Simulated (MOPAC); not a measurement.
## CH7NSi2: property calculation (part 1 of 2)

- system: CH7NSi2, SMILES [SiH3]C=N[SiH3]
- method: PM7, closed shell, dispersion built in, COSMO solvent acetonitrile (MOPAC 23.2.5)

The geometry was optimised with PM7.

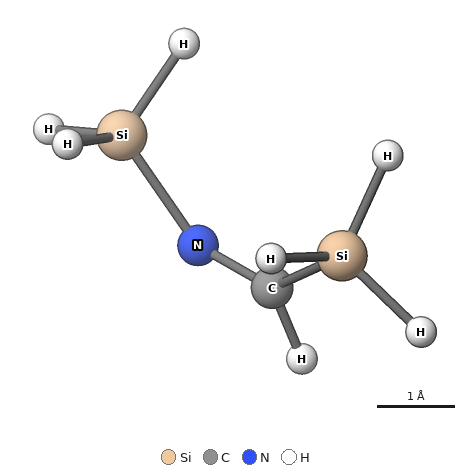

*The input geometry (ball-and-stick view, seen at an oblique angle).*

The input (ch7nsi2.mop):
```
PM7 DENSITY 1SCF VECTORS EPS=35.7 ENPART THREADS=1 AUX(PRECISION=6)
PM7 properties

Si    -0.726028 +1     1.685095 +1    -0.067769 +1
C     -1.153794 +1    -0.110688 +1     0.211019 +1
N     -0.456801 +1    -1.177565 +1     0.213528 +1
Si     1.270909 +1    -1.543731 +1    -0.041516 +1
H     -0.188674 +1     1.840628 +1    -1.409164 +1
H     -1.947462 +1     2.462870 +1     0.066985 +1
H      0.241718 +1     2.105317 +1     0.931385 +1
H     -2.254433 +1    -0.274816 +1     0.417316 +1
H      2.095779 +1    -0.868768 +1     0.950512 +1
H      1.696327 +1    -1.135367 +1    -1.372893 +1
H      1.418980 +1    -2.985694 +1     0.100631 +1
```

Hardware: 1 thread of Arm Neoverse N1, 98 GiB of memory available, shared host.

Command:
```bash
mopac ch7nsi2.mop
```

What the program printed:
```
MOPAC v23.2.5
PM7 CALCULATION RESULTS

 *  PM7        - The PM7 Hamiltonian to be used
 *  EPS=35.7   - USE COSMO IMPLICIT SOLVATION MODEL
 *  1SCF       - DO 1 SCF AND THEN STOP
 *  THREADS=1  - MULTI-THREADING NOT USED
 *  AUX        - OUTPUT AUXILIARY INFORMATION
 *  ENPART     - ENERGY TO BE PARTITIONED INTO COMPONENTS
 *  VECTORS    - FINAL EIGENVECTORS TO BE PRINTED
 *  DENSITY    - FINAL DENSITY MATRIX TO BE PRINTED
PM7 DENSITY 1SCF VECTORS EPS=35.7 ENPART THREADS=1 AUX(PRECISION=6)
 PM7 properties

   ATOM   CHEMICAL          X               Y               Z
  NUMBER   SYMBOL      (ANGSTROMS)     (ANGSTROMS)     (ANGSTROMS)

     1      Si         -0.72602800  *   1.68509500  *  -0.06776900  *
     2       C         -1.15379400  *  -0.11068800  *   0.21101900  *
     3       N         -0.45680100  *  -1.17756500  *   0.21352800  *
     4      Si          1.27090900  *  -1.54373100  *  -0.04151600  *
     5       H         -0.18867400  *   1.84062800  *  -1.40916400  *
     6       H         -1.94746200  *   2.46287000  *   0.06698500  *
     7       H          0.24171800  *   2.10531700  *   0.93138500  *
     8       H         -2.25443300  *  -0.27481600  *   0.41731600  *
     9       H          2.09577900  *  -0.86876800  *   0.95051200  *
    10       H          1.69632700  *  -1.13536700  *  -1.37289300  *
    11       H          1.41898000  *  -2.98569400  *   0.10063100  *

          CARTESIAN COORDINATES

    NO.       ATOM           X           Y           Z

     1        Si         -0.7260      1.6851     -0.0678
     2         C         -1.1538     -0.1107      0.2110
     3         N         -0.4568     -1.1776      0.2135
     4        Si          1.2709     -1.5437     -0.0415
     5         H         -0.1887      1.8406     -1.4092
     6         H         -1.9475      2.4629      0.0670
     7         H          0.2417      2.1053      0.9314
     8         H         -2.2544     -0.2748      0.4173
     9         H          2.0958     -0.8688      0.9505
    10         H          1.6963     -1.1354     -1.3729
    11         H          1.4190     -2.9857      0.1006

           Empirical Formula: C H7 N Si2  =    11 atoms

      MOLECULAR POINT GROUP   :   Cs

      RHF CALCULATION, NO. OF DOUBLY OCCUPIED LEVELS = 12

 -------------------------------------------------------------------------------
 PM7 DENSITY 1SCF VECTORS EPS=35.7 ENPART THREADS=1 AUX(PRECISION=6)
 PM7 properties

     1SCF WAS SPECIFIED, SO BFGS WAS NOT USED
     SCF FIELD WAS ACHIEVED

                              PM7 CALCULATION

          FINAL HEAT OF FORMATION =          5.46304 KCAL/MOL =      22.85738 KJ/MOL
          VAN DER WAALS AREA      =        145.33 SQUARE ANGSTROMS

          DIELECTRIC ENERGY       =         -0.22132 EV
          COSMO AREA              =        145.33 SQUARE ANGSTROMS
          COSMO VOLUME            =        142.17 CUBIC ANGSTROMS

          IONIZATION POTENTIAL    =          9.242909 EV
          HOMO LUMO ENERGIES (EV) =         -9.243  0.184
          NO. OF FILLED LEVELS    =         12
          MOLECULAR WEIGHT        =         89.2440         POINT GROUP:  Cs

          MOLECULAR DIMENSIONS (Angstroms)

            Atom       Atom       Distance
            H    11    H     6     6.40476
            H     8    H     9     3.42805
            H     7    H     5     2.23716

          SCF CALCULATIONS        =          2

          WALL-CLOCK TIME         =      0.023 SECONDS
          COMPUTATION TIME        =      0.020 SECONDS

   ATOM   CHEMICAL          X               Y               Z
  NUMBER   SYMBOL      (ANGSTROMS)     (ANGSTROMS)     (ANGSTROMS)

     1      Si         -0.72602800  *   1.68509500  *  -0.06776900  *
     2       C         -1.15379400  *  -0.11068800  *   0.21101900  *
     3       N         -0.45680100  *  -1.17756500  *   0.21352800  *
     4      Si          1.27090900  *  -1.54373100  *  -0.04151600  *
     5       H         -0.18867400  *   1.84062800  *  -1.40916400  *
     6       H         -1.94746200  *   2.46287000  *   0.06698500  *
     7       H          0.24171800  *   2.10531700  *   0.93138500  *
     8       H         -2.25443300  *  -0.27481600  *   0.41731600  *
     9       H          2.09577900  *  -0.86876800  *   0.95051200  *
    10       H          1.69632700  *  -1.13536700  *  -1.37289300  *
    11       H          1.41898000  *  -2.98569400  *   0.10063100  *

                             CARTESIAN COORDINATES

   1   Si       -0.726028000     1.685095000    -0.067769000
   2    C       -1.153794000    -0.110688000     0.211019000
   3    N       -0.456801000    -1.177565000     0.213528000
   4   Si        1.270909000    -1.543731000    -0.041516000
   5    H       -0.188674000     1.840628000    -1.409164000
   6    H       -1.947462000     2.462870000     0.066985000
   7    H        0.241718000     2.105317000     0.931385000
   8    H       -2.254433000    -0.274816000     0.417316000
   9    H        2.095779000    -0.868768000     0.950512000
  10    H        1.696327000    -1.135367000    -1.372893000
  11    H        1.418980000    -2.985694000     0.100631000

           Empirical Formula: C H7 N Si2  =    11 atoms

      MOLECULAR POINT GROUP   :   Cs

                EIGENVECTORS

   Root No.       4         5         6         7         8         9        10        11

                 4 a'      5 a'      6 a'      1 a"      8 ????    9 ????    7 a'      2 a"

               -16.801   -15.370   -14.300   -13.955   -12.820   -12.814   -12.508   -11.967

  S  Si    1   -0.3461   -0.0595   -0.1316    0.0004   -0.0092    0.0067   -0.0101    0.0000
  Px Si    1   -0.0774    0.1708   -0.1099    0.0556   -0.2971    0.3237    0.5105   -0.0436
  Py Si    1   -0.1533   -0.1474   -0.4284    0.0369    0.1817   -0.0423   -0.0685   -0.0311
  Pz Si    1    0.0313   -0.0121    0.0685    0.3187    0.3654    0.4488   -0.0841   -0.2633
  x2 Si    1   -0.0312   -0.0431   -0.0646    0.0106    0.0214   -0.0012    0.0069   -0.0037
  xz Si    1   -0.0101    0.0131   -0.0056    0.0364    0.0317    0.0719    0.0106   -0.0555
  z2 Si    1   -0.0364    0.0038   -0.0434   -0.0057   -0.0623    0.0015    0.0631    0.0315
  yz Si    1   -0.0170    0.0013   -0.0210   -0.0324    0.0219    0.0275   -0.0009   -0.0603
  xy Si    1    0.0341   -0.0314    0.0266   -0.0014   -0.0456    0.0497    0.0801   -0.0169
  S   C    2    0.1702    0.0580    0.1813    0.0000   -0.0445    0.0297   -0.0188    0.0002
  Px  C    2   -0.2660    0.5359    0.0677    0.0752   -0.0500    0.0407   -0.2321    0.0745
  Py  C    2   -0.0617   -0.0536    0.4758    0.0499   -0.0360    0.0304   -0.0169    0.0503
  Pz  C    2    0.0526   -0.0854   -0.0654    0.4394    0.0409    0.0277    0.0407    0.4362
  S   N    3   -0.1030   -0.2129   -0.0184   -0.0000    0.0131   -0.0083    0.0435    0.0003
  Px  N    3   -0.0899   -0.0621    0.4744    0.0917    0.0406   -0.0397    0.0456    0.0874
  Py  N    3   -0.0390    0.5571   -0.0032    0.0614    0.0284   -0.0294   -0.1668    0.0576
  Pz  N    3    0.0198   -0.0529   -0.0804    0.5387   -0.0446   -0.0458    0.0113    0.5133
  S  Si    4    0.4025    0.0636   -0.0614   -0.0000    0.0070   -0.0050   -0.0004   -0.0001
  Px Si    4    0.2323    0.2388   -0.3056    0.0749    0.0363   -0.1123    0.0120   -0.0654
  Py Si    4   -0.0889    0.1717    0.1099    0.0485    0.4241   -0.3392    0.4199   -0.0448
  Pz Si    4   -0.0297   -0.0608    0.0403    0.4354   -0.3007   -0.3084   -0.0461   -0.3814
  x2 Si    4   -0.0382   -0.0566    0.0335   -0.0100    0.0514   -0.0394    0.0609   -0.0171
  xz Si    4    0.0131    0.0247   -0.0091   -0.0187   -0.0247   -0.0421   -0.0028   -0.1193
  z2 Si    4    0.0345    0.0350   -0.0243   -0.0062    0.0639   -0.0155    0.0393    0.0439
  yz Si    4   -0.0036    0.0067    0.0052    0.0571   -0.0085   -0.0370    0.0085   -0.0328
  xy Si    4    0.0356   -0.0325   -0.0361    0.0078    0.0246   -0.0309    0.0410   -0.0202
  S   H    5   -0.2546   -0.0067   -0.2057   -0.1887   -0.3516   -0.2303    0.2105    0.2146
  S   H    6   -0.2225   -0.1714   -0.1872    0.0020    0.3018   -0.2001   -0.4066   -0.0041
  S   H    7   -0.2543   -0.0043   -0.2058    0.1873    0.0731    0.4151    0.2134   -0.2103
  S   H    8    0.2542   -0.3282    0.0010   -0.0002    0.0271   -0.0165    0.1673   -0.0002
  S   H    9    0.2809    0.1431   -0.1124    0.2401    0.0199   -0.3401    0.1436   -0.3057
  S   H   10    0.2813    0.1433   -0.1129   -0.2413    0.3236    0.1119    0.1381    0.3059
  S   H   11    0.2974   -0.0289   -0.1266    0.0013   -0.3458    0.2284   -0.3470    0.0003

   Root No.      12        13        14        15        16        17        18        19

                 8 a'      3 a"      9 a'     10 a'     11 a'      4 a"     12 a'      5 a"

                -9.243     0.184     0.893     1.327     2.426     2.491     2.508     2.765

  S  Si    1   -0.0916    0.0000   -0.0654   -0.0618    0.0038    0.0001   -0.0004    0.0001
  Px Si    1    0.0939    0.0192    0.0813    0.1666    0.6179    0.1344   -0.1758   -0.0666
  Py Si    1    0.3576    0.0129    0.4721    0.5528   -0.1553    0.0541    0.1241   -0.0407
  Pz Si    1   -0.0580    0.1113   -0.0688   -0.0940   -0.1214    0.5545    0.0350   -0.3553
  x2 Si    1    0.0137   -0.0021   -0.0658   -0.0954    0.0239   -0.0192   -0.0157    0.0125
  xz Si    1   -0.0020   -0.0550   -0.0045   -0.0061   -0.0248   -0.1277    0.0030    0.0697
  z2 Si    1   -0.0007    0.0332   -0.0333   -0.0645   -0.1201    0.0424    0.0256   -0.0247
  yz Si    1    0.0022   -0.0719   -0.0230   -0.0278   -0.0001   -0.0301   -0.0043    0.0083
  xy Si    1   -0.0050   -0.0192    0.0486    0.0218   -0.1088   -0.0267    0.0353    0.0105
  S   C    2   -0.0029    0.0004    0.1005    0.3441   -0.0168    0.0002   -0.0122   -0.0007
  Px  C    2   -0.1896    0.1213    0.0102    0.1971    0.0081   -0.0127   -0.0538    0.0390
  Py  C    2   -0.3016    0.0806    0.3601    0.2238    0.0072   -0.0126    0.1102    0.0265
  Pz  C    2    0.0674    0.7099   -0.0423   -0.0593    0.0046   -0.0872   -0.0065    0.2320
  S   N    3   -0.1909   -0.0003    0.2040   -0.1409    0.0073   -0.0011    0.0477    0.0006
  Px  N    3    0.4702   -0.0984    0.2611   -0.2562    0.0088   -0.0029   -0.1033   -0.0410
  Py  N    3    0.4982   -0.0657    0.0400   -0.1854   -0.0660   -0.0073   -0.0249   -0.0264
  Pz  N    3   -0.1368   -0.5729   -0.0498    0.0651    0.0062   -0.0403    0.0194   -0.2404
  S  Si    4    0.0682    0.0004   -0.0944    0.0610    0.0013   -0.0004    0.0007   -0.0008
  Px Si    4   -0.2891   -0.0242    0.6163   -0.4509    0.1030    0.0667    0.0992    0.0919
  Py Si    4    0.0226   -0.0154   -0.1838    0.0495    0.1811    0.0321    0.6272    0.0599
  Pz Si    4    0.0468   -0.1360   -0.0856    0.0725   -0.0540    0.3756   -0.0769    0.5339
  x2 Si    4   -0.0467    0.0144    0.0957   -0.0372   -0.0278    0.0006   -0.1038    0.0009
  xz Si    4    0.0116    0.0954   -0.0262    0.0161   -0.0063   -0.0518   -0.0138   -0.0529
  z2 Si    4   -0.0143   -0.0337   -0.0495    0.0525   -0.0506    0.0308   -0.1067    0.0349
  yz Si    4    0.0035    0.0200    0.0090   -0.0031   -0.0083   -0.0654   -0.0316   -0.0878
  xy Si    4   -0.0670    0.0152   -0.0474    0.0548   -0.0149   -0.0178   -0.0278   -0.0220
  S   H    5    0.0210    0.1338   -0.0676   -0.1387   -0.2917    0.3934    0.0684   -0.2530
  S   H    6    0.0091   -0.0018   -0.1147   -0.0652    0.5382    0.0284   -0.1951   -0.0011
  S   H    7    0.0208   -0.1318   -0.0664   -0.1374   -0.2566   -0.4204    0.0449    0.2547
  S   H    8    0.2731   -0.0005    0.0596   -0.1210    0.0855    0.0063   -0.0599   -0.0008
  S   H    9   -0.0711    0.1490   -0.0826    0.1122   -0.1008   -0.2753   -0.2615   -0.3914
  S   H   10   -0.0703   -0.1488   -0.0838    0.1130   -0.1231    0.2808   -0.2434    0.3927
  S   H   11    0.1090    0.0001   -0.1167    0.0044    0.1540   -0.0101    0.5586   -0.0010

              NET ATOMIC CHARGES AND DIPOLE CONTRIBUTIONS
```
